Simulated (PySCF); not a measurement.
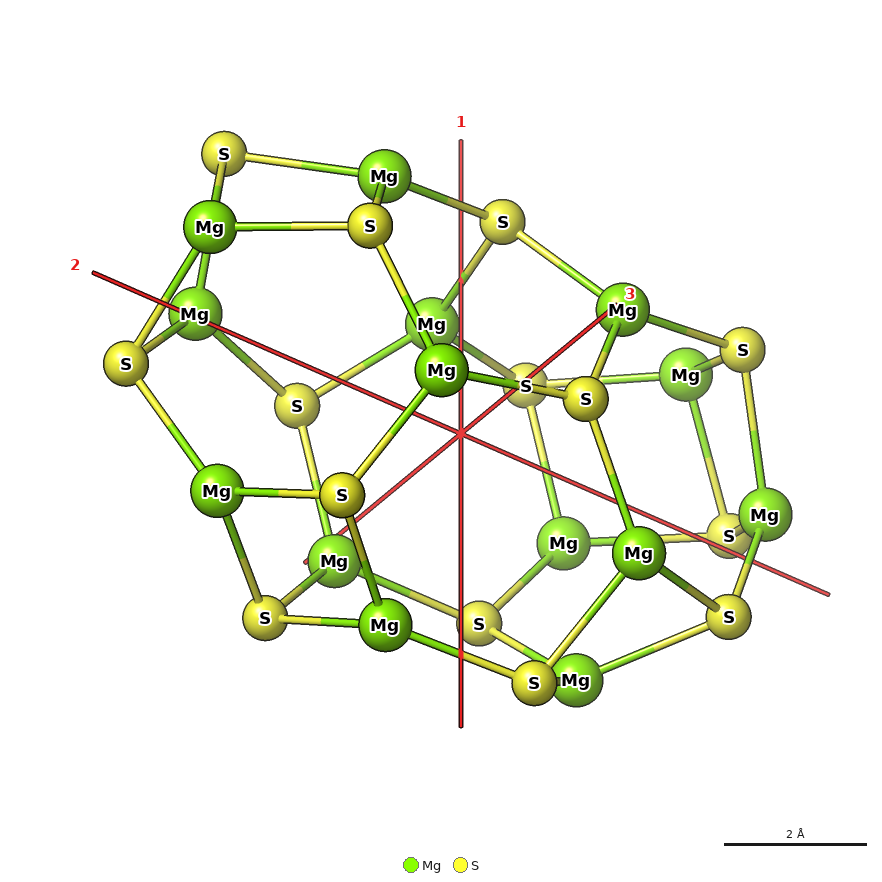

The three principal axes of inertia are drawn and numbered. Distant atoms are faded towards the background colour. Computed geometry: GFN1-xTB optimisation. No frequency run is at hand to confirm it as a minimum. Masses are those of the most abundant isotopes; constants are for the rigid equilibrium geometry.

> Which line is the a axis (least moment of inertia), which b and which c?

a is line 2, b is line 1, c is line 3; the moments are 6000, 9312, 10815 u Å².

> Classify the rotor and give the rotational constants (MHz).

An asymmetric top (C1): A = 84.2, B = 54.3, C = 46.7 MHz. Ray's parameter κ is −0.60, nearer the prolate limit.

The calculation behind this (28 atoms in its input) needed 6.5 min of wall time on one thread of Arm Neoverse V1, with a peak memory of 0.77 GiB. The host was shared, so the time is rough.
